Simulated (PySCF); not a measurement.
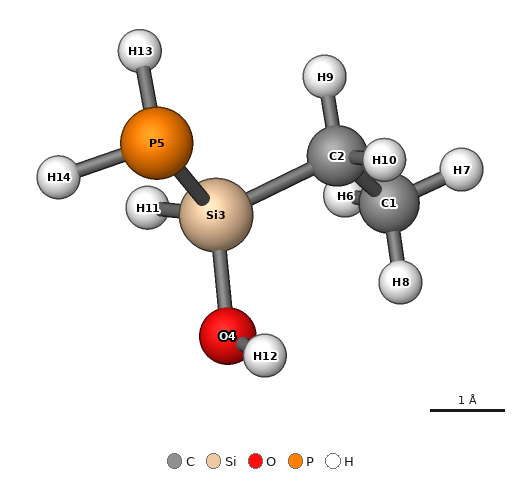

The structure (ball-and-stick view, seen at a tilt; atoms are numbered from 1 in the order of the input).

# C2H9OPSi: one change and its effect

System: C2H9OPSi.
Method of the first run: GIAO PBE0/6-31G* NMR shielding, non-relativistic, gas phase (PySCF 2.14.0).

The geometry comes from this level: PBE0-D3(BJ)/def2-SVP. Text and figures count atoms from 1; the logs count them from 0 in places.

## Input, the first run
```
{"job": {"kind": "nmr", "xc": "PBE0", "basis": "6-31G*", "pop": true}, "charge": 0, "multiplicity": 1}
C     -1.989563     0.027699     0.239744
C     -0.623936     0.705042     0.149595
Si     0.808703    -0.505444     0.266502
O      0.699308    -1.708197    -0.889834
P      2.731541     0.659428    -0.046566
H     -2.124997    -0.475859     1.209936
H     -2.814504     0.747736     0.123047
H     -2.102057    -0.741463    -0.540004
H     -0.503246     1.461773     0.945492
H     -0.523874     1.258370    -0.801586
H      0.769067    -1.238714     1.564227
H      0.797852    -1.431001    -1.805437
H      2.604649     1.365230     1.189828
H      3.563141    -0.360601     0.506616
```

The first line tells a small driver script what to run in PySCF; the rest is the geometry in Å.

Launched with:
```bash
OMP_NUM_THREADS=1 python <driver script> task.json out
```

Hardware: 1 CPU thread, shared host.

## Output (the first run)
```
coarse grid: 12088 points
cycle   1  E = -787.2164939875  dE =  2.091e-01  |g| = 7.288e-01  |ddm| = 3.152e+00
cycle   2  E = -787.0786290613  dE =  1.379e-01  |g| = 1.105e+00  |ddm| = 1.702e+00
cycle   3  E = -787.3247660938  dE = -2.461e-01  |g| = 1.030e-01  |ddm| = 1.167e+00
cycle   4  E = -787.3270783801  dE = -2.312e-03  |g| = 3.705e-02  |ddm| = 1.365e-01
cycle   5  E = -787.3274261490  dE = -3.478e-04  |g| = 7.278e-03  |ddm| = 4.090e-02
cycle   6  E = -787.3274411822  dE = -1.503e-05  |g| = 1.562e-03  |ddm| = 1.125e-02
cycle   7  E = -787.3274419685  dE = -7.863e-07  |g| = 3.041e-04  |ddm| = 2.691e-03
final grid: 105824 points
cycle   8  E = -787.2669560208  dE = -1.383e-05  |g| = 7.199e-03  |ddm| = 1.898e-02
cycle   9  E = -787.2669473980  dE =  8.623e-06  |g| = 9.486e-03  |ddm| = 1.602e-02
cycle  10  E = -787.2669695462  dE = -2.215e-05  |g| = 8.048e-04  |ddm| = 8.939e-03
cycle  11  E = -787.2669696865  dE = -1.402e-07  |g| = 1.385e-04  |ddm| = 8.202e-04
cycle  12  E = -787.2669696903  dE = -3.847e-09  |g| = 3.901e-05  |ddm| = 1.704e-04
cycle  13  E = -787.2669696907  dE = -3.602e-10  |g| = 1.207e-05  |ddm| = 5.472e-05
converged SCF energy = -787.2669696907

GIAO shielding tensors (ppm)
atom      isotropic    diamagn.    paramagn.     s11        s22        s33       span
  0 C      184.479     245.616     -61.137    176.024    182.729    194.685     18.661
  1 C      179.933     249.609     -69.677    168.741    180.727    190.330     21.589
  2 Si     385.535     880.099    -494.565    347.173    388.784    420.648     73.475
  3 O      306.226     390.348     -84.121    277.486    299.466    341.728     64.243
  4 P      606.484     967.342    -360.858    550.787    603.211    665.455    114.669
  5 H       30.918      29.436       1.482     26.472     29.114     37.166     10.694
  6 H       30.760      28.896       1.863     25.667     28.598     38.014     12.347
  7 H       30.658      29.508       1.150     25.768     30.111     36.095     10.327
  8 H       31.551      31.017       0.534     26.390     31.495     36.770     10.380
  9 H       31.227      31.137       0.090     26.570     31.253     35.858      9.288
 10 H       26.165      30.118      -3.953     23.362     24.450     30.682      7.320
 11 H       31.854      29.164       2.689     24.582     27.696     43.283     18.701
 12 H       30.681      30.300       0.382     25.610     28.528     37.906     12.297
 13 H       30.123      29.178       0.944     25.375     27.172     37.821     12.446
```

For the second run the input was changed thus:
```diff
-"basis": "6-31G*"
+"basis": "cc-pVTZ"
```

What does this change do to the results?

The total energy of the second run is 87.9 kcal/mol lower, which measures the change of settings and not a stability. The HOMO goes from −7.19 to −7.29 eV. The LUMO goes from 0.59 to 0.20 eV. Of all shieldings, the largest change is that of Si3, by −42.9 ppm. The SCF takes 14 iterations against 13. The basis functions go from 96 to 284.

## Output (the second run)
```
coarse grid: 12088 points
cycle   1  E = -787.2928271662  dE =  1.897e-01  |g| = 7.682e-01  |ddm| = 6.743e+00
cycle   2  E = -787.1249777536  dE =  1.678e-01  |g| = 1.215e+00  |ddm| = 2.507e+00
cycle   3  E = -787.4028046048  dE = -2.778e-01  |g| = 1.099e-01  |ddm| = 1.602e+00
cycle   4  E = -787.4050987221  dE = -2.294e-03  |g| = 4.731e-02  |ddm| = 2.304e-01
cycle   5  E = -787.4056262305  dE = -5.275e-04  |g| = 8.793e-03  |ddm| = 8.020e-02
cycle   6  E = -787.4056462542  dE = -2.002e-05  |g| = 2.282e-03  |ddm| = 1.791e-02
cycle   7  E = -787.4056474062  dE = -1.152e-06  |g| = 4.784e-04  |ddm| = 4.186e-03
final grid: 105824 points
cycle   8  E = -787.4071083612  dE = -5.825e-05  |g| = 7.824e-03  |ddm| = 8.840e-02
cycle   9  E = -787.4070977697  dE =  1.059e-05  |g| = 1.040e-02  |ddm| = 2.683e-02
cycle  10  E = -787.4071217481  dE = -2.398e-05  |g| = 1.048e-03  |ddm| = 1.518e-02
cycle  11  E = -787.4071219291  dE = -1.810e-07  |g| = 3.234e-04  |ddm| = 1.616e-03
cycle  12  E = -787.4071219513  dE = -2.211e-08  |g| = 6.927e-05  |ddm| = 5.229e-04
cycle  13  E = -787.4071219523  dE = -1.003e-09  |g| = 1.752e-05  |ddm| = 1.170e-04
cycle  14  E = -787.4071219523  dE = -7.299e-11  |g| = 3.816e-06  |ddm| = 3.348e-05
converged SCF energy = -787.4071219523

GIAO shielding tensors (ppm)
atom      isotropic    diamagn.    paramagn.     s11        s22        s33       span
  0 C      178.254     241.512     -63.259    169.199    176.418    189.144     19.945
  1 C      171.011     244.761     -73.750    158.861    172.390    181.780     22.919
  2 Si     342.591     886.863    -544.272    300.005    343.785    383.983     83.978
  3 O      301.717     376.800     -75.083    272.610    297.138    335.404     62.794
  4 P      595.956     969.293    -373.337    538.069    597.198    652.601    114.532
  5 H       30.334      29.568       0.767     26.040     28.328     36.634     10.594
  6 H       30.036      28.853       1.183     25.087     27.569     37.451     12.364
  7 H       30.020      29.805       0.215     25.227     29.374     35.460     10.233
  8 H       30.704      31.022      -0.318     25.685     30.650     35.776     10.091
  9 H       30.480      31.566      -1.086     26.136     30.422     34.882      8.746
 10 H       25.719      30.297      -4.577     23.080     24.307     29.771      6.690
 11 H       31.155      32.025      -0.870     23.731     26.497     43.238     19.508
 12 H       30.025      29.739       0.286     25.129     27.895     37.051     11.922
 13 H       29.574      28.773       0.802     25.028     26.729     36.965     11.937
```

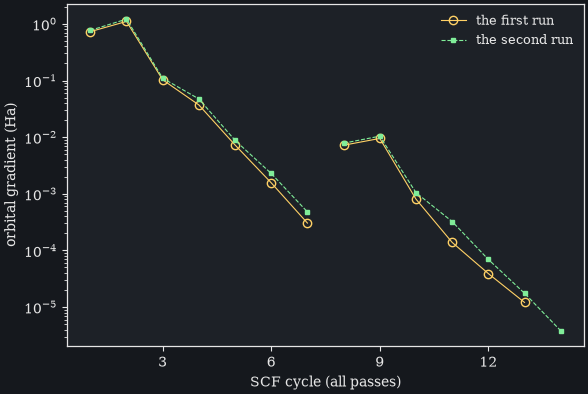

Convergence of the two runs: orbital gradient against the SCF cycle. A break in a curve parts two SCF passes (coarse and final grid). The first run takes 13 cycles in all, and the second run takes 14.

## The two runs side by side

```csv
quantity,the first run,the second run
outcome,converged,converged
total energy (hartree),−787.266970,−787.407122
HOMO (eV),−7.19,−7.29
LUMO (eV),0.59,0.20
dipole moment (D),1.20,1.18
shielding of C1 (ppm),184.5,178.3
shielding of C2 (ppm),179.9,171.0
shielding of Si3 (ppm),385.5,342.6
shielding of O4 (ppm),306.2,301.7
shielding of P5 (ppm),606.5,596.0
shielding of H9 (ppm),31.6,30.7
shielding of H10 (ppm),31.2,30.5
SCF iterations,13,14
basis functions,96,284
wall time (shared host),17 s,77 s
```

Hardware for the timed runs behind this: one thread of Arm Neoverse N1. The machines were shared with other jobs.
